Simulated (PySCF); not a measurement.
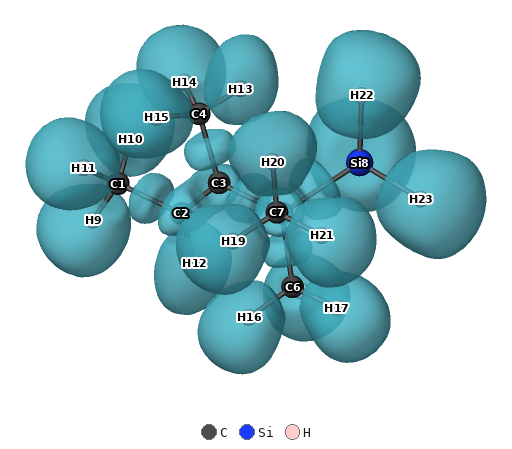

Figure 1: C7H16Si. Isosurface of the electron localisation function at 0.75 (cyan), seen at a tilt. Core shells and regions of very low density are left out.

Geometry: GFN2-xTB.

Method: PBE0/pcSseg-1, SCF density, gas phase, non-relativistic (PySCF).

Input file:

```
{"job": {"kind": "nmr", "xc": "PBE0", "basis": "pcSseg-1"}, "charge": 0, "multiplicity": 1}
C      2.998918    -0.062372    -0.231149
C      1.596267    -0.569421    -0.078536
C      0.515802     0.206546    -0.119083
C      0.681506     1.689007    -0.318866
C     -0.897392    -0.307557     0.024165
C     -0.962344    -1.837866     0.036643
C     -1.741847     0.174945    -1.162910
Si    -1.642263     0.322948     1.683731
H      3.701817    -0.889494    -0.284121
H      3.278944     0.568167     0.614495
H      3.102972     0.536733    -1.135513
H      1.509578    -1.633132     0.071388
H     -0.219120     2.236532    -0.060193
H      1.495995     2.065531     0.297621
H      0.927917     1.907404    -1.358863
H     -0.509386    -2.251098    -0.864379
H     -2.000826    -2.162703     0.069832
H     -0.454825    -2.253354     0.904499
H     -1.311818    -0.184201    -2.098006
H     -1.802897     1.258429    -1.211771
H     -2.755975    -0.212984    -1.085940
H     -1.892737     1.765889     1.648094
H     -2.922198    -0.355336     1.902955
H     -0.707823     0.007152     2.763463
```

Run with:

```sh
OMP_NUM_THREADS=1 python probes_run.py task.json out
```

Identify the bonds, lone pairs and shells in this picture.

Answer. The surface consists of six regions between bonded C–C atoms (shared pairs), one region between bonded C–Si atoms (shared pairs) and 16 regions around hydrogen nuclei.

Values along some short contacts:
C–C (1.33 Å): the ELF peaks at about 0.90 between the atoms; a multiple bond. C–Si (1.93 Å): the ELF peaks at about 0.95 between the atoms (a covalent bond).

Time and hardware: the PBE0/pcSseg-1 NMR shielding run behind this (24 atoms in its input) took 2.8 min of wall time on one thread of Intel Xeon at 2.5 GHz, with a peak memory of 1.1 GiB. The host was shared with other jobs, which can slow a run.
